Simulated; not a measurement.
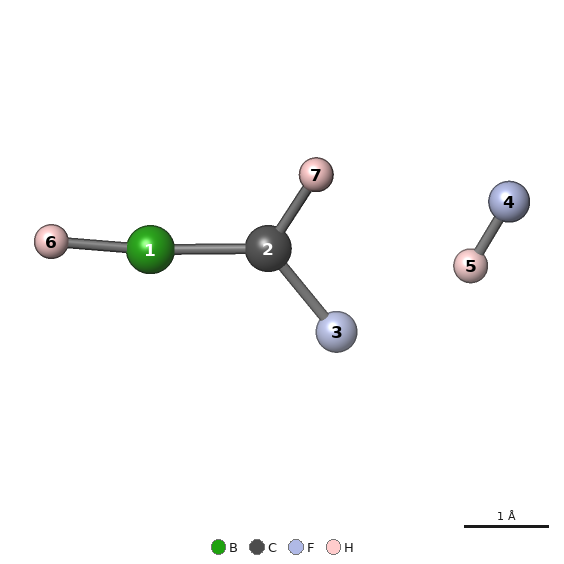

Orthographic view. Depth is shown by fading: the farther an atom, the more it takes the colour of the background. The computed structure is the end point of a PBE-D4/def2-SVP optimisation. No frequency run is at hand to confirm it as a minimum.

List all interatomic distances (Å) as a matrix.

```
atom    B1    C2    F3    F4    H5    H6    H7
  B1  0.00                                    
  C2  1.41  0.00                              
  F3  2.49  1.37  0.00                        
  F4  4.33  2.94  2.64  0.00                  
  H5  3.85  2.44  1.80  0.94  0.00            
  H6  1.19  2.60  3.64  5.50  5.04  0.00      
  H7  2.19  1.11  2.06  2.35  2.22  3.27  0.00
```

The calculation behind this (7 atoms in its input) needed 42 s on 2 threads of Arm Neoverse V1. The host was shared with other jobs. The program was a development build.
